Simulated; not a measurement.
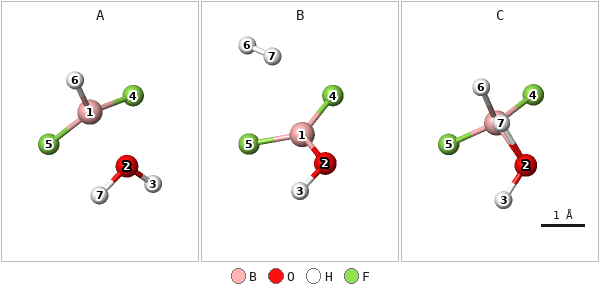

3 geometries from a converged minimum-energy path of BH3OF2, made up of BHOF$_{2}$ and H₂, shuffled. A ball-and-stick model, seen from a free direction.

Level of theory: RKS CAM-B3LYP-D4/def2-mTZVP. Run with 7 movable images; climbing image; force threshold 0.05 eV/Å; iteration limit 60; starting path through a guess of the saddle point.

Q: Which frame is the transition state?

A: C. In order along the path, whose images run from 0 to 8: B (image 0, 0.0 kJ/mol), C (image 3, +211.6 kJ/mol), A (image 7, +76.2 kJ/mol). Breaking: B1–O2 (1.34 → 1.53 at the top → 1.79 Å), H6–H7 (0.74 → 1.04 at the top → 2.96 Å). Forming: B1–H6 (3.06 → 1.39 at the top → 1.19 Å), O2–H7 (3.03 → 1.25 at the top → 0.97 Å).

Limits of the set-up: the start holds two separate molecules, 3.0 Å apart at their closest, whose relative position is a soft coordinate.

Wall time of the runs: CAM-B3LYP-D4/def2-mTZVP vibrational analysis, 62 s; CAM-B3LYP-D4/def2-mTZVP path search (7 atoms), 3.5 min. They ran on 2 threads of Intel Xeon Platinum 8259CL (Skylake/Cascade Lake). This isn't a like-for-like benchmark. The hosts were shared, and the program was a development build.
